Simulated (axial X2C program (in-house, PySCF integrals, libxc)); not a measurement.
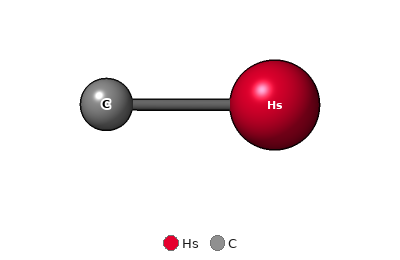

Fig. 1: The molecule at the reference distance of 1.778 Å.

## HsC⁺: relativistic diatomic calculation

HsC⁺, single determinant with Ω = 3/2. Level asked for: HF, two-component X2C with atomic mean-field Coulomb and Gaunt terms, Hs dyall-v3z, C dyall-v3z (cores contracted) (axial X2C program (in-house, PySCF integrals, libxc)).

**Input file**
```
{"zs": [108, 6], "q": 1, "bas": ["dyall-v3z", "dyall-v3z"], "levels": ["PBE0", "HF", "BP86", "TPSS"], "cc": false, "r0": 1.92, "npts": 10, "nst": 2, "ntry": 6}
```

The line is the task of a batch: nuclear charges, charge, bases, the levels to run, a first guess of the distance and further settings. This report covers HF with spin-orbit coupling. The log is that of the reference distance 1.778 Å.

Launched within a batch (the task file carries these settings):
```bash
python <driver script> task.json out
```

**Output**
```
two-component X2C + atomic mean field  HF
basis functions 245  fitting functions 1197  grid points 5075
iter        total energy     max residual
   1     -42800.298856322     3.24e+00
   2     -42800.354066424     2.23e-02
   3     -42800.358921713     1.74e-01
   4     -42800.363662029     1.94e-01
   5     -42800.365866354     6.20e-02
   6     -42800.368421762     7.20e-02
   7     -42800.370441873     1.00e-01
   8     -42800.371584429     5.33e-02
   9     -42800.372958888     3.01e-02
  10     -42800.373792374     6.07e-02
  11     -42800.374365078     4.16e-02
  12     -42800.374604429     3.97e-03
  13     -42800.374722847     1.42e-02
  14     -42800.374790045     1.48e-02
  15     -42800.374845445     5.98e-03
  16     -42800.374885930     3.46e-03
  17     -42800.374911190     5.97e-03
  18     -42800.374924717     3.17e-03
  19     -42800.374929563     3.27e-04
  20     -42800.374931539     8.66e-04
  21     -42800.374931974     5.69e-04
  22     -42800.374932137     6.98e-05
  23     -42800.374932206     1.51e-04
  24     -42800.374932240     1.55e-04
  25     -42800.374932251     4.50e-05
  26     -42800.374932254     9.14e-06
  27     -42800.374932255     1.52e-05
  28     -42800.374932255     3.38e-06
  29     -42800.374932255     2.78e-07
converged
one-electron -57960.83271170  Coulomb 15682.09950433  exact exchange -659.92267012  xc functional 0.00000000  nuclear repulsion 192.86098576  atomic mean-field constant -54.58004052
```

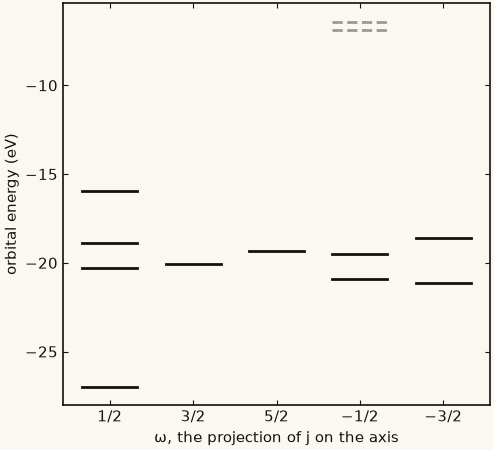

Fig. 2: Orbital energies near the frontier at 1.78 Å, filled (solid) and empty (dashed). The highest filled spinor (1/2; 37 % Hs p, 17 % C s) lies at −15.94 eV, the lowest empty one (−1/2; 58 % Hs s, 27 % Hs d) at −6.89 eV.

**Outcome**

- outcome: not converged in a step after the SCF shown
- hardware: 1 thread of Arm Neoverse N1, 98 GiB of memory available, shared host
- wall time: 18 s
- peak memory: 0.47 GiB

**What went wrong**

The SCF whose log is shown converged, but a later step did not. The run therefore gave no full result. Hartree–Fock lacks correlation, so it usually binds too weakly.
